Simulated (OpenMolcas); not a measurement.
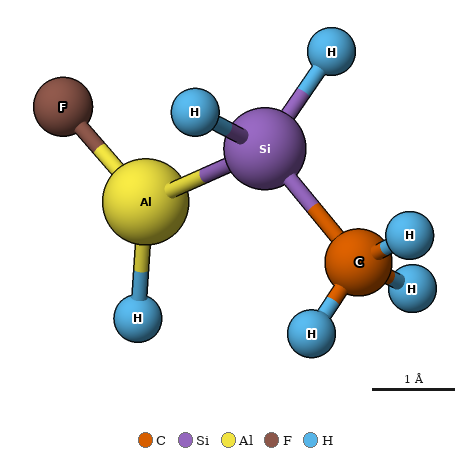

**Figure 1.** The input geometry (ball-and-stick view, seen at a tilt). Sticks mark near contacts. Bond lengths as drawn: Al–F 1.66 Å, Al–H 1.59 Å, Al–Si 2.45 Å, C–H 1.09 Å, C–Si 1.88 Å and H–Si 1.49 Å.

**CH$_{6}$AlFSi: single-point calculation (part 1 of 2)**

CH$_{6}$AlFSi, multiplicity 3, computed with HF/STO-3G, UHF (OpenMolcas 26.06).

The geometry is that of the parent species in another charge or spin state. The geometry comes from this level: PBE0-D4/def2-TZVP.

**Input file**
```
* CH6AlFSi Hartree-Fock

&GATEWAY
  BasLib=$CurrDir
  Coord=input.xyz
  Basis=STO-3G
  Group=NoSym

&SEWARD

&SCF
  UHF
  Spin=3
  Thresholds=1e-10 1e-07 1e-07 1e-05
  PrOrbitals=1 2
```

**File input.xyz**
```
10

C      0.209300     1.522100    -0.549700
Si    -0.487300     0.185700     0.578100
Al     0.320500    -2.061900     0.018500
F     -0.271300    -3.324400     0.910100
H     -0.171000     2.504900    -0.262800
H     -0.069900     1.340800    -1.589900
H      1.299800     1.551100    -0.495300
H     -1.978700     0.198000     0.509600
H     -0.129200     0.490400     1.995500
H      1.361100    -2.457900    -1.111000
```

Run on 1 thread of Intel Xeon (Granite Rapids), 64 GiB of memory available, shared host.

Run as:
```bash
export MOLCAS_MEM=1860
pymolcas job.input > job.log
```

**Output**
```
--- Start Module: gateway ---

                                              &GATEWAY

                       available to each process: 1.9 GB of memory, 1 thread

 Basis Set     1 Label: C.STO-3G
 Basis set is read from library:.
 basistype.tbl is not found

 Basis Set     2 Label: SI.STO-3G
 Basis set is read from library:.
 basistype.tbl is not found

 Basis Set     3 Label: AL.STO-3G
 Basis set is read from library:.
 basistype.tbl is not found

 Basis Set     4 Label: F.STO-3G
 Basis set is read from library:.
 basistype.tbl is not found

 Basis Set     5 Label: H.STO-3G
 Basis set is read from library:.
 basistype.tbl is not found

++    Symmetry information:
      ---------------------

                    Character Table for C1

                             E
                    a        1  x, y, xy, Rz, z, xz, Ry, yz, Rx, I
--

++    Basis set information:
      ----------------------

      Basis set label: C.STO-3G.........

      Electronic valence basis set:
      ------------------
      Associated Effective Charge   6.000000 au
      Associated Actual Charge      6.000000 au
      Nuclear Model: Point charge

      Shell  nPrim  nBasis  Cartesian Spherical Contaminant
         s       6       2        X
         p       3       1        X

      Basis set label: SI.STO-3G.........

      Electronic valence basis set:
      ------------------
      Associated Effective Charge  14.000000 au
      Associated Actual Charge     14.000000 au
      Nuclear Model: Point charge

      Shell  nPrim  nBasis  Cartesian Spherical Contaminant
         s       9       3        X
         p       6       2        X

      Basis set label: AL.STO-3G.........

      Electronic valence basis set:
      ------------------
      Associated Effective Charge  13.000000 au
      Associated Actual Charge     13.000000 au
      Nuclear Model: Point charge

      Shell  nPrim  nBasis  Cartesian Spherical Contaminant
         s       9       3        X
         p       6       2        X

      Basis set label: F.STO-3G.........

      Electronic valence basis set:
      ------------------
      Associated Effective Charge   9.000000 au
      Associated Actual Charge      9.000000 au
      Nuclear Model: Point charge

      Shell  nPrim  nBasis  Cartesian Spherical Contaminant
         s       6       2        X
         p       3       1        X

      Basis set label: H.STO-3G.........

      Electronic valence basis set:
      ------------------
      Associated Effective Charge   1.000000 au
      Associated Actual Charge      1.000000 au
      Nuclear Model: Point charge

      Shell  nPrim  nBasis  Cartesian Spherical Contaminant
         s       3       1        X
--

++    Molecular structure info:
      -------------------------

                    ************************************************
                    **** Cartesian Coordinates / bohr, angstrom ****
                    ************************************************

     Center  Label                x              y              z                     x              y              z
        1      C1               0.395520       2.876352      -1.038782              0.209300       1.522100      -0.549700
        2      SI2             -0.920864       0.350922       1.092451             -0.487300       0.185700       0.578100
        3      AL3              0.605657      -3.896426       0.034960              0.320500      -2.061900       0.018500
        4      F4              -0.512683      -6.282206       1.719840             -0.271300      -3.324400       0.910100
        5      H5              -0.323143       4.733575      -0.496620             -0.171000       2.504900      -0.262800
        6      H6              -0.132092       2.533745      -3.004476             -0.069900       1.340800      -1.589900
        7      H7               2.456266       2.931154      -0.935981              1.299800       1.551100      -0.495300
        8      H8              -3.739201       0.374166       0.963004             -1.978700       0.198000       0.509600
        9      H9              -0.244153       0.926722       3.770948             -0.129200       0.490400       1.995500
       10      H10              2.572106      -4.644758      -2.099486              1.361100      -2.457900      -1.111000

                    ***************************************
                    *    InterNuclear Distances / bohr    *
                    ***************************************

               1 C1            2 SI2           3 AL3           4 F4            5 H5            6 H6
    1 C1       0.000000
    2 SI2      3.557080        0.000000
    3 AL3      6.860584        4.635571        0.000000
    4 F4       9.608018        6.675224        3.127530        0.000000
    5 H5       2.063902        4.700007        8.696101       11.238151        0.000000
    6 H6       2.063905        4.708681        7.150492       10.009245        3.341421        0.000000
    7 H7       2.064037        4.709261        7.140262       10.037631        3.341687        3.337094
    8 H8       5.231061        2.821404        6.162550        7.435758        5.727513        5.780650
    9 H9       5.229125        2.822026        6.159752        7.499852        5.719310        6.964298
   10 H10      7.901248        6.880851        2.997129        5.175365        9.945088        7.724157

               7 H7            8 H8            9 H9           10 H10
    7 H7       0.000000
    8 H8       6.966215        0.000000
    9 H9       5.784911        4.517215        0.000000
   10 H10      7.665612        8.625604        8.569405        0.000000

                    *******************************************
                    *    InterNuclear Distances / angstrom    *
                    *******************************************

               1 C1            2 SI2           3 AL3           4 F4            5 H5            6 H6
    1 C1       0.000000
    2 SI2      1.882326        0.000000
    3 AL3      3.630465        2.453039        0.000000
    4 F4       5.084344        3.532376        1.655018        0.000000
    5 H5       1.092170        2.487136        4.601778        5.946973        0.000000
    6 H6       1.092171        2.491727        3.783878        5.296664        1.768204        0.000000
    7 H7       1.092241        2.492034        3.778464        5.311686        1.768345        1.765914
    8 H8       2.768158        1.493023        3.261081        3.934834        3.030869        3.058988
    9 H9       2.767134        1.493352        3.259600        3.968751        3.026529        3.685348
   10 H10      4.181160        3.641190        1.586012        2.738685        5.262714        4.087448

               7 H7            8 H8            9 H9           10 H10
    7 H7       0.000000
    8 H8       3.686362        0.000000
    9 H9       3.061243        2.390407        0.000000
   10 H10      4.056467        4.564473        4.534734        0.000000

                    **************************************
                    *    Valence Bond Angles / degree    *
                    **************************************
                          Atom centers                 Phi
                      5 H5       1 C1       6 H6       108.09
                      5 H5       1 C1       7 H7       108.10
                      6 H6       1 C1       7 H7       107.88
                      8 H8       2 SI2      9 H9       106.34
--

            Nuclear Potential Energy            191.94124603 au

--- Stop Module: gateway /rc=_RC_ALL_IS_WELL_ ---

--- Start Module: seward ---

                                              &SEWARD

                       available to each process: 1.9 GB of memory, 1 thread

               SEWARD will generate:
                  Multipole Moment integrals up to order  2
                  Kinetic Energy integrals
                  Nuclear Attraction integrals (point charge)
                  One-Electron Hamiltonian integrals
                  Velocity integrals
                  Orbital angular momentum around ( -0.1502  -1.8830   0.5424 )
                  Velocity quadrupole around ( -0.1502  -1.8830   0.5424 )
                  Two-Electron Repulsion integrals

                   Integrals are discarded if absolute value <: 1.00E-14
                   Integral cutoff threshold is set to       <: 1.00E-16

            Nuclear Potential Energy            191.94124603 au

      Basis set specifications :
      Symmetry species         a
      Basis functions           34

--- Stop Module: seward /rc=_RC_ALL_IS_WELL_ ---

--- Start Module: scf ---

                                                &SCF

                       available to each process: 1.9 GB of memory, 1 thread

++    Input section:
      --------------

      Header of the integral files:

      Cartesian coordinates in angstrom:
      -----------------------------------------------------
      No.  Label        X            Y            Z
      -----------------------------------------------------
       1   C1         0.20930000   1.52210000  -0.54970000
       2   SI2       -0.48730000   0.18570000   0.57810000
       3   AL3        0.32050000  -2.06190000   0.01850000
       4   F4        -0.27130000  -3.32440000   0.91010000
       5   H5        -0.17100000   2.50490000  -0.26280000
       6   H6        -0.06990000   1.34080000  -1.58990000
       7   H7         1.29980000   1.55110000  -0.49530000
       8   H8        -1.97870000   0.19800000   0.50960000
       9   H9        -0.12920000   0.49040000   1.99550000
      10   H10        1.36110000  -2.45790000  -1.11100000
      -----------------------------------------------------
      Nuclear repulsion energy =  191.94124603
--

++    Orbital specifications:
      -----------------------

      Symmetry species               1
                                     a
      Frozen orbitals                0
      Start temperature = 0.500
      End temperature   = 0.010
      Temperature Factor= 0.460
      Deleted orbitals               0
      Total number of orbitals      34
      Number of basis functions     34
--

      Molecular charge                           0.000

++    Optimization specifications:
      ----------------------------

      SCF Algorithm: Conventional USCF
      D(i)-D(i-1) density differences are used
      Number of density matrices in core                 5
      Maximum number of NDDO SCF iterations            400
      Maximum number of HF SCF iterations              400
      Threshold for SCF energy change             1.00E-10
      Threshold for density matrix                1.00E-07
      Threshold for Fock matrix                   1.00E-07
      Threshold for linear dependence             1.00E-09
      Threshold at which DIIS is turned on        1.50E-01
      Maximum depth in the DIIS procedure                5
      Maximum depth in the BFGS Hessian update          30
      Threshold at which QNR/C2DIIS is turned on  7.50E-02
      Threshold for Norm(delta) (QNR/C2DIIS)      1.00E-05
      All orbitals punched on: UHFORB
--

      Input vectors read from INPORB
      Orbital file label: *Guess orbitals

++ Convergence information
                               UHF SCF        iterations: Energy and convergence statistics

Iter     Tot. SCF        One-elec.       Two-elec.     Energy      Max Dij or  Max Fij      DNorm      TNorm      AccCon     Time
         Energy          Energy          Energy        Change      Delta Norm                                                in Sec.
   1  -655.555035958 -1305.301762783   457.805480794   0.00E+00    5.66E-02*   7.25E-01*    1.14E+01   1.13E+02   None         0.
   2  -659.798802866 -1313.594614332   461.854565436  -4.24E+00*   5.06E-01*   3.18E-01*    6.23E+00   1.13E+02   EDIIS        0.
   3  -652.705479232 -1295.021901062   450.375175800   7.09E+00*   1.85E-01*   2.67E-01*    7.12E+00   1.12E+02   EDIIS        0.
   4  -662.940894819 -1310.649056519   455.766915670  -1.02E+01*   1.91E-01*   1.57E-01*    3.59E+00   1.12E+02   EDIIS        0.
   5  -663.220937958 -1309.904860844   454.742676855  -2.80E-01*   1.05E-01*   1.16E-01*    2.26E+00   1.12E+02   EDIIS        0.
   6  -663.318459032 -1310.512846445   455.253141382  -9.75E-02*   4.83E-02*   2.32E-02*    1.86E+00   1.12E+02   EDIIS        0.
   7  -663.326626420 -1310.363146900   455.095274449  -8.17E-03*   3.18E-02*   1.23E-02*    2.27E-01   1.12E+02   EDIIS        0.

       Fermi aufbau procedure completed!
      nOcc(alpha)=   25
      nOcc(beta) =   23

   8  -663.327493140 -1310.352089012   455.083349842  -8.67E-04*   3.06E-02*   1.62E-03*    1.04E-01   1.12E+02   c2DIIS       0.
   9  -663.327638408 -1310.344309919   455.075425480  -1.45E-04*   3.80E-02*   4.46E-03*    8.89E-02   1.12E+02   QNRc2DIIS    0.
  10  -663.327981993 -1310.323948861   455.054720837  -3.44E-04*   1.63E-01*   4.06E-03*    5.90E-02   1.12E+02   QNRc2DIIS    0.
  11  -663.328671205 -1310.253348274   454.983431039  -6.89E-04*   3.37E-02*   3.49E-03*    2.37E-01   1.12E+02   QNRc2DIIS    0.
  12  -663.328789519 -1310.239505203   454.969469653  -1.18E-04*   8.13E-02*   2.99E-03*    4.73E-02   1.12E+02   QNRc2DIIS    0.
  13  -663.328977791 -1310.221202838   454.950979016  -1.88E-04*   1.23E-02*   8.49E-04*    1.26E-01   1.12E+02   QNRc2DIIS    0.
  14  -663.328990619 -1310.216919616   454.946682967  -1.28E-05*   2.26E-02*   6.49E-04*    1.86E-02   1.12E+02   QNRc2DIIS    0.
  15  -663.329010856 -1310.210649996   454.940393110  -2.02E-05*   8.68E-03*   4.22E-04*    3.57E-02   1.12E+02   QNRc2DIIS    0.
  16  -663.329014304 -1310.206795304   454.936534969  -3.45E-06*   1.62E-02*   3.96E-04*    1.26E-02   1.12E+02   QNRc2DIIS    0.
  17  -663.329019564 -1310.199504554   454.929238960  -5.26E-06*   2.96E-03*   1.43E-04*    2.42E-02   1.12E+02   QNRc2DIIS    0.
  18  -663.329020083 -1310.198784507   454.928518394  -5.19E-07*   3.96E-03*   9.95E-05*    4.81E-03   1.12E+02   QNRc2DIIS    0.
  19  -663.329020577 -1310.198731849   454.928465242  -4.95E-07*   9.81E-04*   7.36E-05*    7.14E-03   1.12E+02   QNRc2DIIS    0.
  20  -663.329020641 -1310.198766556   454.928499884  -6.42E-08*   3.74E-03*   7.14E-05*    2.12E-03   1.12E+02   QNRc2DIIS    0.
  21  -663.329020859 -1310.198868127   454.928601238  -2.18E-07*   5.18E-03*   6.14E-05*    8.92E-03   1.12E+02   QNRc2DIIS    0.
  22  -663.329021094 -1310.198880976   454.928613851  -2.35E-07*   1.66E-02*   7.75E-05*    1.26E-02   1.12E+02   QNRc2DIIS    0.
  23  -663.329021698 -1310.199392097   454.929124367  -6.04E-07*   1.65E-03*   3.70E-05*    4.02E-02   1.12E+02   QNRc2DIIS    0.
  24  -663.329021721 -1310.199400312   454.929132560  -2.26E-08*   7.51E-04*   1.92E-05*    3.95E-03   1.12E+02   QNRc2DIIS    0.
  25  -663.329021731 -1310.199535141   454.929267380  -1.01E-08*   2.08E-04*   8.02E-06*    1.75E-03   1.12E+02   QNRc2DIIS    0.
  26  -663.329021733 -1310.199501554   454.929233791  -1.51E-09*   5.01E-05*   2.96E-06*    4.64E-04   1.12E+02   QNRc2DIIS    0.
  27  -663.329021733 -1310.199491751   454.929223987  -2.41E-10*   1.10E-05*   9.00E-07*    8.12E-05   1.12E+02   QNRc2DIIS    0.
  28  -663.329021733 -1310.199489063   454.929221299  -1.84E-11    5.86E-06    4.84E-07*    1.87E-05   1.12E+02   QNRc2DIIS    0.
  29  -663.329021733 -1310.199489843   454.929222080  -4.55E-12    2.28E-06    2.11E-07*    1.01E-05   1.12E+02   QNRc2DIIS    0.
  30  -663.329021733 -1310.199489677   454.929221913  -7.96E-13    4.73E-07    4.77E-08     3.84E-06   1.12E+02   QNRc2DIIS    0.

       Convergence after  30 Iterations
--

 *****************************************************************************************************************************
 *                                             SCF/KS-DFT Program, Final results                                             *
 *                                                       Final Results                                                       *
 *****************************************************************************************************************************

::    Total SCF energy                               -663.3290217328
      One-electron energy                           -1310.1994896766
      Two-electron energy                             454.9292219131
      Nuclear repulsion energy                        191.9412460306
      Kinetic energy (interpolated)                   655.6720141272
      Virial theorem                                    1.0116781065
      Total spin, S(S+1)                                2.0069691450
      Total spin, S                                     1.0023212523
      Max non-diagonal density matrix element           0.0000001838
      Max non-diagonal Fock matrix element              0.0000000365

      All orbitals with orbital energies smaller than  E(LUMO)+0.5 are printed

++    Molecular orbitals:
      -------------------

      Title: UHF orbitals (alpha)

      Molecular orbitals for symmetry species 1: a
```

Cost: the OpenMolcas run behind this (10 atoms in its input) took 1.6 s (wall time) on one thread of Intel Xeon 6975P-C (Granite Rapids). The machine was shared with other jobs, which can slow a run.
